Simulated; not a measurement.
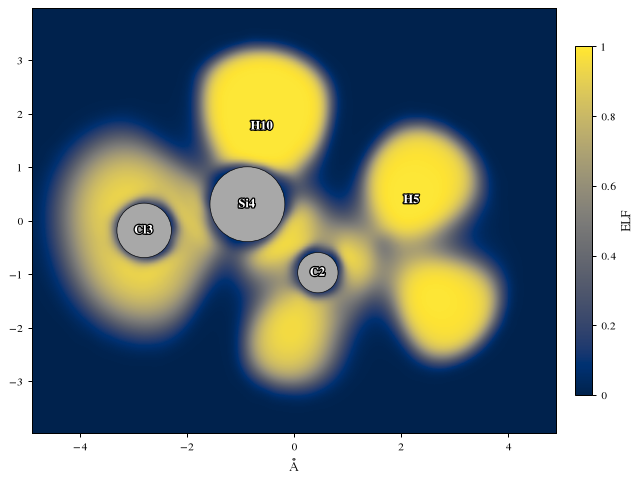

*C₂H₆ClSi (charge +1). Electron localisation function on the plane of atoms C2, Si4 and H10. Grey discs cover the atomic cores.*

Geometry: B3LYP-D3(BJ)/def2-SVP.

Computed with isolated molecule in a Gaussian basis; Kohn-Sham density functional theory, functional PBE0.

```yaml
atoms:
  - { symbol: C, position_ang: [-1.1363, 1.8794, 0.4806] }
  - { symbol: C, position_ang: [-1.4364, 0.4223, 0.8840] }
  - { symbol: Cl, position_ang: [-0.5296, -1.9408, 3.0633] }
  - { symbol: Si, position_ang: [-0.8637, -0.0430, 2.5637] }
  - { symbol: H, position_ang: [-1.5509, 2.6035, 1.1980] }
  - { symbol: H, position_ang: [-1.6006, 2.0788, -0.4958] }
  - { symbol: H, position_ang: [-0.0566, 2.0614, 0.3810] }
  - { symbol: H, position_ang: [-2.5316, 0.2282, 0.9156] }
  - { symbol: H, position_ang: [-1.0370, -0.3237, 0.1733] }
  - { symbol: H, position_ang: [-0.6430, 0.9192, 3.6633] }
```

Describe what can be read from this map.

Answer.
- Atoms in the plane: C, Cl, Si and H.
- C–Si (1.83 Å): the ELF peaks at about 0.95 between the atoms (localised, covalent bonding).
- Si–Cl (1.99 Å): the ELF peaks at about 0.85 between the atoms; a shared but strongly polarised pair.
- Si–H (1.48 Å): the ELF climbs to about 1 towards the hydrogen, as it does in any bond to H.
- The ELF also peaks beside Cl3, away from the bonds: lone-pair regions.

The run behind this (10 atoms in its input) took 8.1 s on 2 threads of Arm Neoverse V1. Command: `dft run input.yaml --threads 2 --pin off --max-ram 4350MiB --events-out events.jsonl --progress --plain --runs-dir runs`. The host was shared with other jobs. The program was a development build.
